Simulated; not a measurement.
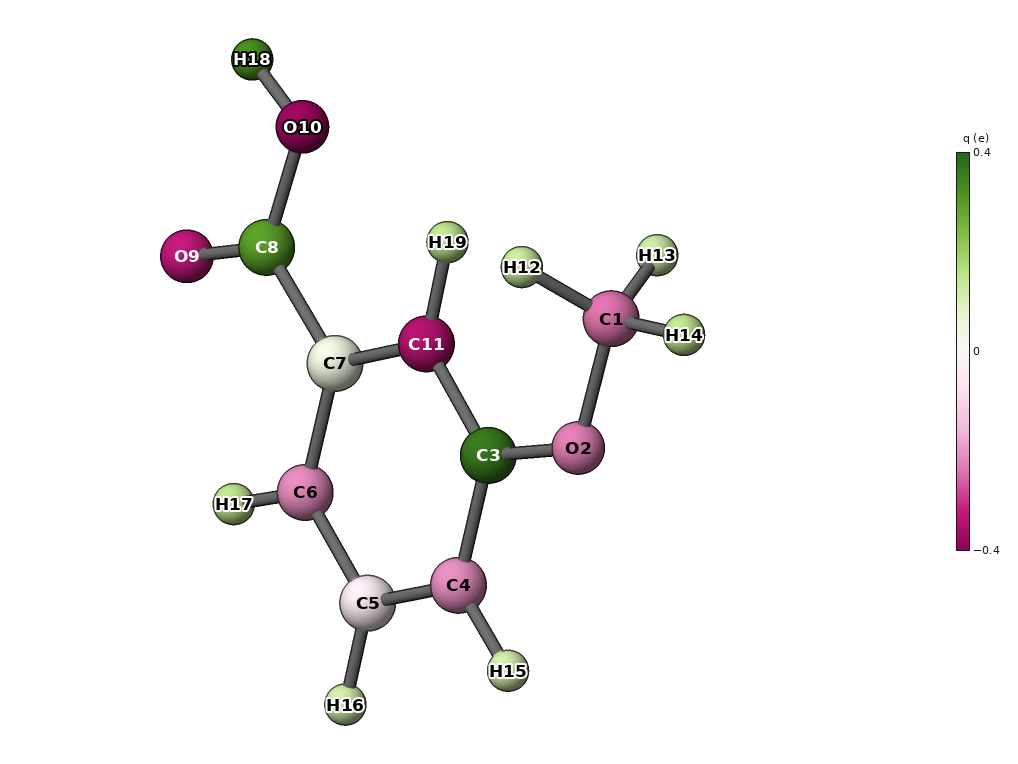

Atoms are coloured by their Mulliken charges. The geometry was computed by an optimisation with PBE0-D4/def2-TZVP. No frequency run is at hand to confirm it as a minimum. Method: RKS PBE0-D4/def2-TZVP.

Which atom carries the highest charge (most positive or least negative)?

Answer. C3 (0.36 e).

And the lowest?

Answer. O10 (−0.38 e).

List the Mulliken charges.

```tsv
atom	value (e)
C1	−0.24
O2	−0.23
C3	0.36
C4	−0.21
C5	−0.04
C6	−0.21
C7	0.05
C8	0.29
O9	−0.32
O10	−0.38
C11	−0.34
H12	0.13
H13	0.13
H14	0.15
H15	0.12
H16	0.12
H17	0.15
H18	0.33
H19	0.15
```

Mulliken values depend strongly on the basis set and can even reverse the polarity of a bond.

The PBE0-D4/def2-TZVP relaxation behind this (19 atoms in its input) took 13 s of wall time on one NVIDIA H100 GPU, with 4 threads of AMD EPYC 7R13. The host and GPU were shared with other jobs. The program was a development build.
